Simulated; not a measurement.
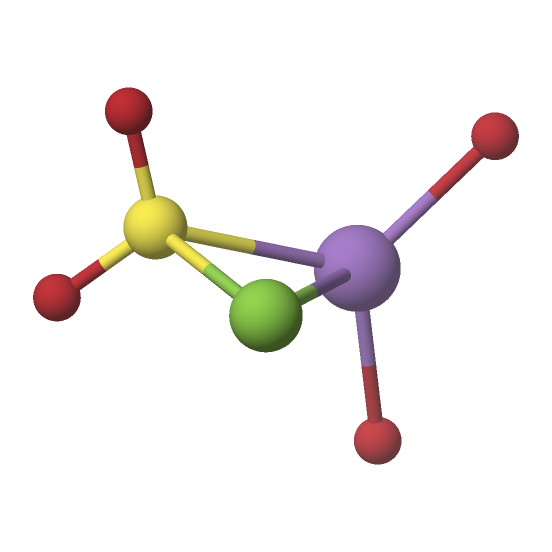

Rendered structure (ball-and-stick style). Every bond is drawn as one stick, whatever its order. Colours: chlorine green, carbon yellow, tin purple, hydrogen red.

The species has charge +1 and is a spin singlet. The geometry was computed by an optimisation with PBE0-D4/def2-TZVP. No frequency run is at hand to confirm it as a minimum.

> What is the molecular formula?

CH₄ClSn⁺, 7 atoms: 1 carbon, 4 hydrogen, 1 chlorine and 1 tin.

> How many atoms are distinct by symmetry?

5: 1 Cl, 1 C, 1 Sn, 2 H, 2 H.

> Give the symmetry (Schoenflies symbol).

Cs.

> How many bonds of each kind are drawn?

2 C–H, 2 Sn–H, 1 C–Cl, 1 C–Sn, 1 Cl–Sn. Sticks follow a distance rule.

Cost: the PBE0-D4/def2-TZVP relaxation behind this (7 atoms in its input) took 24 s of wall time on 2 threads of Arm Neoverse V1. The host was shared, so the time is rough. The program was a development build.
